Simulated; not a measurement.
# Neighbours in ZrC, shell by shell

ZrC in the cubic space group Fm3̄m, with a = 4.642 Å. The picture shows the structure after relaxing cell and atoms with LDA.

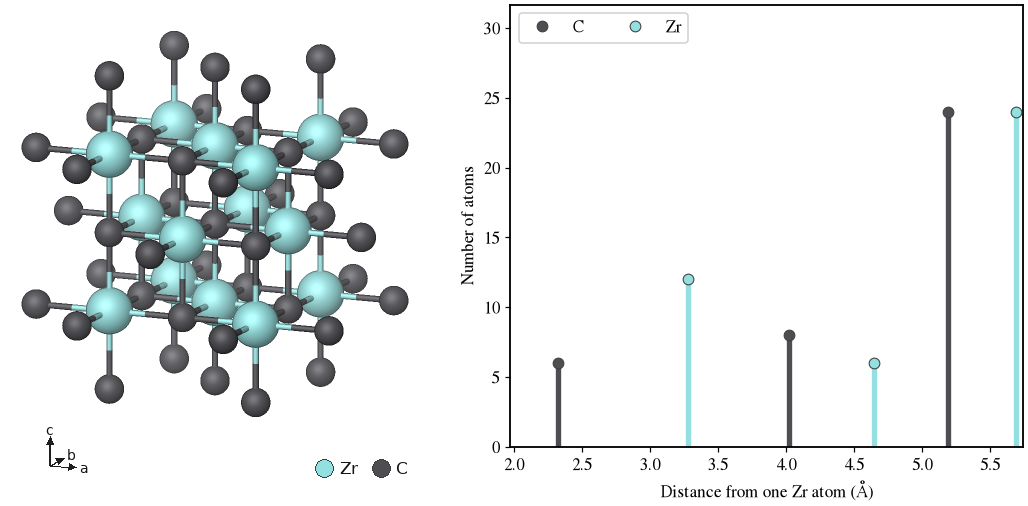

Counting outward from one Zr, the atoms come in shells: 6 C at 2.32 Å, 12 Zr at 3.28 Å, 8 C at 4.02 Å and 6 Zr at 4.64 Å. These are the distances at which a pair distribution function of the crystal peaks. The nearest other Zr atoms lie 3.28 Å away, 1.41 times as far as the first shell.

```
distance (Å)  element  atoms
       2.321        C      6
       3.283       Zr     12
       4.020        C      8
       4.642       Zr      6
       5.190        C     24
       5.686       Zr     24
```

Measured cost: 18 s on 4 threads of Arm Neoverse V1, shared host (cell relaxation, LDA, ZrC, 8 atoms, k-mesh 10×10×10, cutoff 420 eV).
